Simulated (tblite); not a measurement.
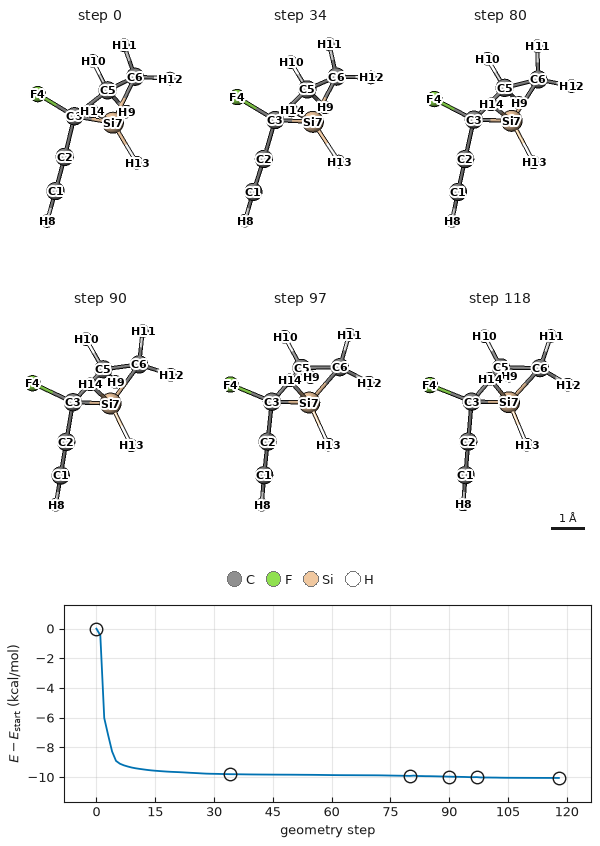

Frames of a relaxation of C₅H₇FSi, marked on the history of the run. The picture is a ball-and-stick view, seen from a free direction.

All numbers below come from GFN2-xTB geometry optimisation, gas phase (tblite). 

> Describe the path.

The energy falls by 10.1 kcal/mol in 118 geometry steps. The largest move after the best rigid fit is that of H11, 0.91 Å. By element the largest moves are H 0.91 Å, F 0.35 Å, C 0.33 Å, Si 0.21 Å. Among the contacts that change: C3–Si7 1.888 → 1.950 Å, C6–Si7 1.870 → 1.913 Å, C3–F4 1.362 → 1.400 Å, C6–H11 1.124 → 1.088 Å. Bond angles that change, for instance: Si7–C6–H11 109.0° → 118.1°, H9–C5–H10 116.7° → 108.5°, H11–C6–H12 115.2° → 107.2°. Among other motions, torsion angles change about C5–C6 by about 40°, C3–C5 by about 30°, C6–Si7 by about 30°. Cost: 1 s on 1 thread of Arm Neoverse N1 (shared host). From step 0 to 34: H atoms move most (0.19 Å), energy −9.80 kcal/mol. From step 34 to 80: H12 moves most (0.29 Å), energy −0.12 kcal/mol. From step 80 to 90: H12 moves most (0.19 Å), energy −0.05 kcal/mol. From step 90 to 97: H12 moves most (0.26 Å), energy −0.03 kcal/mol. From step 97 to 118: H12 moves most (0.08 Å), energy −0.06 kcal/mol.

```json
{"step": "0", "E − E(0), kcal/mol": "0.00"}
{"step": "1", "E − E(0), kcal/mol": "-0.45"}
{"step": "2", "E − E(0), kcal/mol": "-6.02"}
{"step": "3", "E − E(0), kcal/mol": "-7.17"}
{"step": "4", "E − E(0), kcal/mol": "-8.27"}
{"step": "5", "E − E(0), kcal/mol": "-8.90"}
{"step": "6", "E − E(0), kcal/mol": "-9.09"}
{"step": "7", "E − E(0), kcal/mol": "-9.20"}
{"step": "8", "E − E(0), kcal/mol": "-9.28"}
{"step": "9", "E − E(0), kcal/mol": "-9.35"}
{"step": "10", "E − E(0), kcal/mol": "-9.40"}
{"step": "16", "E − E(0), kcal/mol": "-9.59"}
{"step": "21", "E − E(0), kcal/mol": "-9.66"}
{"step": "27", "E − E(0), kcal/mol": "-9.75"}
{"step": "33", "E − E(0), kcal/mol": "-9.79"}
{"step": "38", "E − E(0), kcal/mol": "-9.81"}
{"step": "44", "E − E(0), kcal/mol": "-9.83"}
{"step": "50", "E − E(0), kcal/mol": "-9.83"}
{"step": "55", "E − E(0), kcal/mol": "-9.84"}
{"step": "61", "E − E(0), kcal/mol": "-9.86"}
{"step": "67", "E − E(0), kcal/mol": "-9.87"}
{"step": "73", "E − E(0), kcal/mol": "-9.88"}
{"step": "78", "E − E(0), kcal/mol": "-9.90"}
{"step": "84", "E − E(0), kcal/mol": "-9.93"}
{"step": "90", "E − E(0), kcal/mol": "-9.96"}
{"step": "95", "E − E(0), kcal/mol": "-10.00"}
{"step": "101", "E − E(0), kcal/mol": "-10.03"}
{"step": "107", "E − E(0), kcal/mol": "-10.04"}
{"step": "112", "E − E(0), kcal/mol": "-10.05"}
{"step": "118", "E − E(0), kcal/mol": "-10.05"}
```
